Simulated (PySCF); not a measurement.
**Mn²⁺: atomic calculation**

System: Mn²⁺, configuration 1s2 2s2 2p6 3s2 3p6 3d4 4p1, multiplicity 6.
Method: unrestricted TPSSh, aug-cc-pVDZ-DK, spin-free X2C-1e, Gaussian nucleus (PySCF).

### Input file
```python
from pyscf import gto, scf, dft, mp, cc
import basis_set_exchange as bse
mol = gto.M(atom="Mn 0 0 0", charge=2, spin=5, symmetry="D2h",
            basis=gto.basis.parse(bse.get_basis("aug-cc-pVDZ-DK", elements=["Mn"], fmt="nwchem")),
            nucmod="G")
mf = dft.UKS(mol, xc="TPSSH").sfx2c1e()
mf.irrep_nelec = {'Ag': (4, 3), 'B1g': (1, 0), 'B2g': (1, 0), 'B3g': (1, 0), 'B1u': (3, 2), 'B2u': (2, 2), 'B3u': (2, 2)}
mf.kernel()
```

The script is an equivalent of what the driver set up; the driver started from orbitals of its own, so the log can be shorter than this script's would be, and it computed the properties (radii, ⟨L²⟩, response) afterwards. It held the occupations shell by shell, which the script's counts by irreducible representation don't always enforce.

Hardware: 1 CPU thread, shared host.

### Output (extracts)
```
damping factor = 0
level_shift factor = 0
DIIS = <class 'pyscf.scf.diis.CDIIS'>
diis_start_cycle = 1
diis_space = 10
diis_damp = 0
SCF conv_tol = 1e-09
SCF conv_tol_grad = None
number electrons alpha = 14  beta = 9
XC functionals = TPSSH
    V. N. Staroverov, G. E. Scuseria, J. Tao, and J. P. Perdew.,  J. Chem. Phys. 119, 12129 (2003)
cycle= 1 E= -1157.20783844283  delta_E= -0.00422  |g|= 0.0239  |ddm|= 2.93
cycle= 2 E= -1157.20795974887  delta_E= -0.000121  |g|= 0.014  |ddm|= 1.12
cycle= 3 E= -1157.20802208728  delta_E= -6.23e-05  |g|= 0.000835  |ddm|= 0.154
cycle= 4 E= -1157.20802236978  delta_E= -2.83e-07  |g|= 5.55e-05  |ddm|= 0.0592
cycle= 5 E= -1157.20802237166  delta_E= -1.88e-09  |g|= 1.75e-06  |ddm|= 0.00687
cycle= 6 E= -1157.20802237166  delta_E= -2.96e-12  |g|= 1.07e-07  |ddm|= 0.000265
converged SCF energy = -1157.20802237166  <S^2> = 8.7505519  2S+1 = 6.000184
```

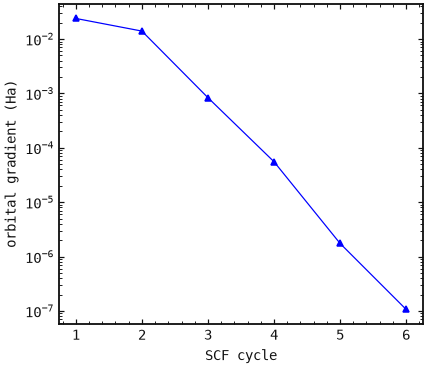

Figure 1. Convergence: orbital gradient against the SCF cycle. The residual falls at every step. It goes from 0.024 to 1.1×10⁻⁷ in 6 steps.

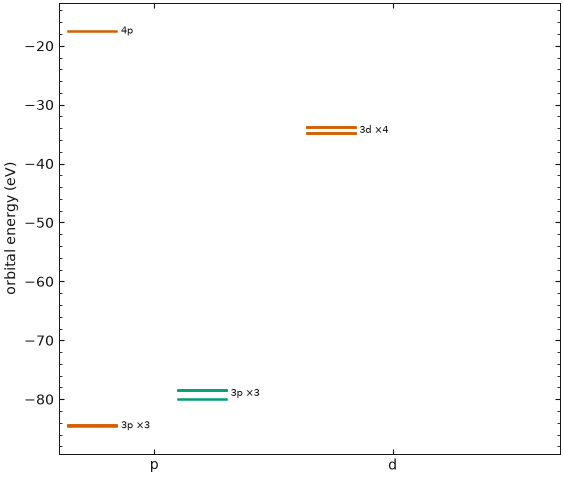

Figure 2. Orbital energies of the mean field, from the top down to −84.5 eV, by angular momentum, α spin at the left of each column and β at the right; ×n counts the orbitals under one label. Empty levels that the record names by l alone aren't drawn. The highest filled orbital is 4p α at −17.5 eV, the lowest empty one d α at −31.3 eV.

### Summary

```
      quantity                    value
       outcome                converged
  total energy       −1157.2080 hartree
          ⟨S²⟩                    8.751
          ⟨L²⟩                     8.01
SCF iterations                        6
      CPU time  2.5 s (integrals apart)
```

### Remarks

The driver held the occupations shell by shell, and empty d and s levels lie below the filled 4p. This is not the ground configuration of the species. ⟨L²⟩ departs from that of the intended term, so the determinant mixes terms.
